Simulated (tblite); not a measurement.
Nudged elastic band, with input and output: C$_{5}$H$_{7}$FGe

The run: nudged elastic band of C$_{5}$H$_{7}$FGe, SMILES FC1=C[C@H]([GeH3])C=C1. Method and program: GFN2-xTB climbing-image nudged elastic band, gas phase (tblite 0.8.0).

The run did not end well.

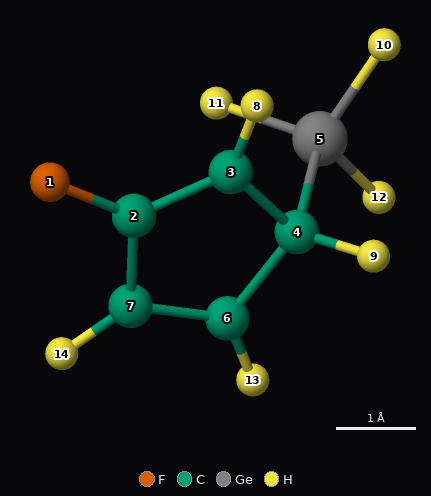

*The input geometry (ball-and-stick view, seen at a tilt; atoms are numbered from 1 in the order of the input). Sticks mark near contacts.*

Bond lengths as drawn: C–C 1.35 to 1.48 Å, C–F 1.34 Å, C–Ge 2.00 Å, C–H 1.07 to 1.09 Å and Ge–H 1.49 to 1.50 Å.

Input file:
```
{"job": {"xc": "GFN2-xTB", "basis": "xTB", "kind": "neb"}, "charge": 0, "multiplicity": 1}
F      3.903648     1.041834     1.852094
C      2.874212     0.980447     0.990891
C      1.610774     0.625762     1.292087
C      0.833236     0.650494     0.036287
Ge     0.462900    -1.255816    -0.453356
C      1.791421     1.157047    -0.968304
C      3.002723     1.309298    -0.397940
H      1.214950     0.362274     2.254943
H     -0.118643     1.176539     0.084660
H     -0.437338    -1.880313     0.568085
H      1.743696    -2.013933    -0.519643
H     -0.225510    -1.320739    -1.783291
H      1.528342     1.352171    -1.992665
H      3.916739     1.630814    -0.861875
```

The first line tells a small driver script what to run in tblite; the rest is the geometry in Å.

Run on 1 CPU thread, shared host.

Run as:
```bash
OMP_NUM_THREADS=1 python <driver script> task.json out
```

Output:
```
image   E - E0 / eV
  0       0.0000
  1       0.0477
  2       0.2184
  3       1.3965
  4       0.1133
  5       0.0616
  6       0.0546
```

What the run reported:

- outcome: not converged
- forward barrier: 1.396 eV
- wall time: 4.3 s
- peak memory: 0.19 GiB

The run did not converge. At least one of its steps failed, so the values that rest on that step are not results.

Hardware: one thread of Arm Neoverse V2. The machine was shared with other jobs.
